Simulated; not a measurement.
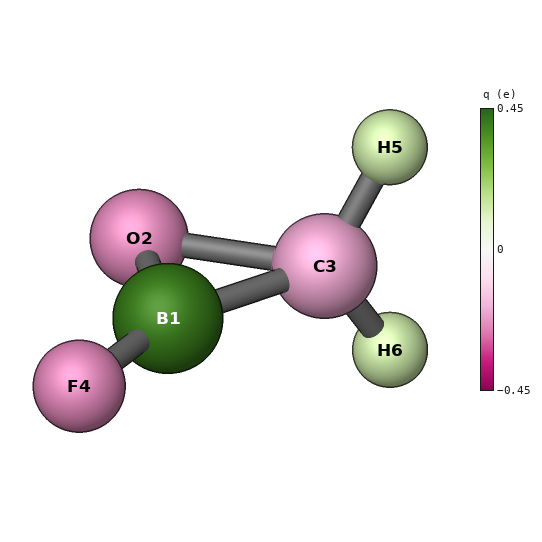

Atoms are coloured by their Mulliken charges. The computed structure is the end point of a PBE0-D4/def2-TZVP optimisation. Level of theory: RKS PBE0-D4/def2-TZVP.

List the Mulliken charges.

| atom | value (e) |
| --- | --- |
| B1 | 0.40 |
| O2 | −0.24 |
| C3 | −0.20 |
| F4 | −0.24 |
| H5 | 0.14 |
| H6 | 0.14 |

Mulliken values depend strongly on the basis set and can even reverse the polarity of a bond.

Time and hardware: the PBE0-D4/def2-TZVP relaxation behind this (6 atoms in its input) needed 8 s of wall time on 4 threads of Intel Xeon at 2.7 GHz. The host was shared with other jobs. The program was a development build.
